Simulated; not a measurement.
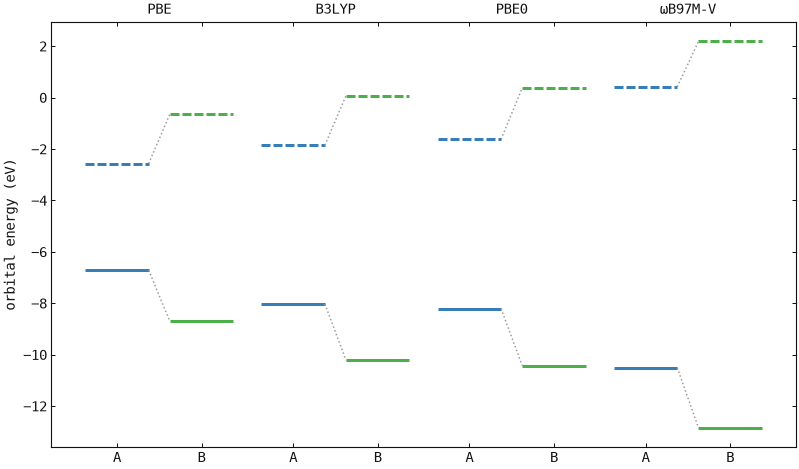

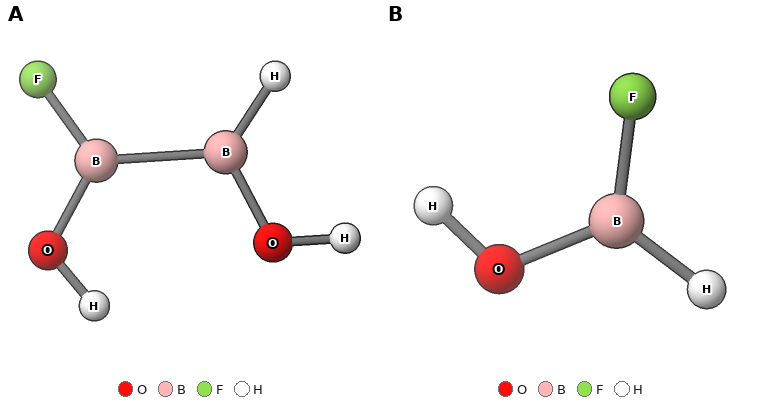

One change: A, B₂H₃O₂F (SMILES OBB(O)F), becomes B, BH₂OF (SMILES OBF). BH₂O (bound through B) on B is replaced by H. HOMO (solid) and LUMO (dashed) computed in def2-TZVPP at PBE0-D4/def2-TZVP geometries, both minima by their frequencies, gas phase. Empty levels above zero depend strongly on the basis.

> What does the change do to HOMO and LUMO?

PBE: the HOMO falls by 1.99 eV, the LUMO rises by 1.92 eV, and the separation goes from 4.15 to 8.06 eV. B3LYP: the HOMO falls by 2.19 eV, the LUMO rises by 1.93 eV, and the separation goes from 6.18 to 10.29 eV. PBE0: the HOMO falls by 2.22 eV, the LUMO rises by 2.00 eV, and the separation goes from 6.59 to 10.81 eV. ωB97M-V: the HOMO falls by 2.33 eV, the LUMO rises by 1.76 eV, and the separation goes from 10.93 to 15.03 eV.

> Do the functionals agree on the effect?

They agree on the direction for both levels; the HOMO shift lies between −2.33 and −1.99 eV and the LUMO shift between 1.76 and 2.00 eV, while the separations themselves differ by up to 7.0 eV between functionals.

Known limits of this run: one conformer of each flexible molecule.
